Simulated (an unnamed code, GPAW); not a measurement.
# Na chain with CO on top of one atom: current against bias, fitted and tested on a withheld row

System: Na chain with CO on top of one atom, 15 Na, 1 C and 1 O in the cell. Cell as run: a = 9.000, b = 9.000, c = 49.500 Å, angles 90.0, 90.0, 90.0°, 17 atoms.

Method: unnamed-code plane waves; relaxation of the junction with the lead ends held; PAW set soft_1; GPAW LCAO, PAW setups; Landauer transmission from Green's functions with principal layers (ASE), zero bias (GPAW 26.7.0). Settings shared by all rows: DZP basis, PBE, grid spacing 0.18 Å, smearing width 0.1 eV, energies (-2, 2, 0.025) eV, broadening 0.0001 eV, 1×1×2 SCF mesh, 9 k-points along the leads, period 13.2 Å, temperature 300 K. The run had no spin polarisation, so a magnetic state, which chains and small molecules with open shells often have, wasn't tested. The currents use the zero-bias T(E) throughout, which holds only while the bias is small against the distance to the nearest feature.

Current through one cell, from the zero-bias transmission. not self-consistent under bias; the bias window is split evenly.

Results; the value marked ? is withheld:

```tsv
bias (V)	current (μA)
0.1	7.56
0.2	15.10
0.5	37.43
1	72.08
1.5	?
2	106.12
```

**Question.** What current should the row at bias = 1.5 V hold? Fit a suitable law to the other rows.

**Law.** With a transmission fixed at zero bias and a window split evenly, the current is odd in the bias: the first term is the conductance and the next ones follow the change of the transmission across the window. In symbols, I = c1 V + c3 V³ + c5 V⁵, with current in μA.

**Fit.** Least squares on 5 rows gives c1 = 75.6129, c3 = -2.8312 and c5 = -0.70176.

```tsv
bias (V)	computed	fit	computed − fit
0.1	7.56	7.558	0.002
0.2	15.10	15.100	0.000
0.5	37.43	37.431	-0.001
1	72.08	72.080	0.000
2	106.12	106.120	0.000
```

In this fit the linear term is a conductance of 0.976 G₀ (G₀ = 77.48 μS).

**Prediction.** At bias = 1.5 V the law predicts 98.535 μA. The computed value is 89.51 μA, 9.025 below the prediction (9.2 % of it). The row lies between fitted rows, so this is an interpolation.

So the prediction fails: the law follows the fitted rows but not this one.

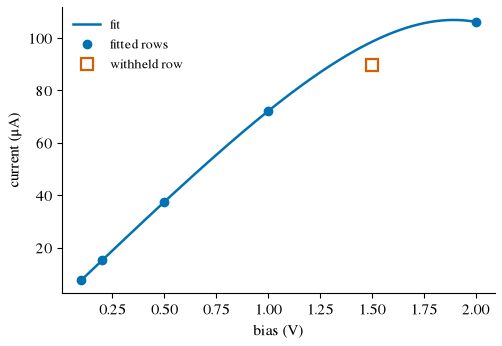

The rows, the fitted law and the withheld row.

Run time: 7 min on 1 thread of Arm Neoverse V1, shared host (GPAW, transmission, PBE, LCAO, Na15CO, 17 atoms, k-mesh 1×1×2, basis dzp, transverse mesh 1×1).

[Logs are printed without paths, hosts, clocks, repeated set-up lines and the standing remarks that a program may print on its own settings, such as how far it seeks lower states.]

[Hosts, paths, dates, database ids (printed as entryN), source tags and the programs' standing remarks are cut or masked in the printed files.]
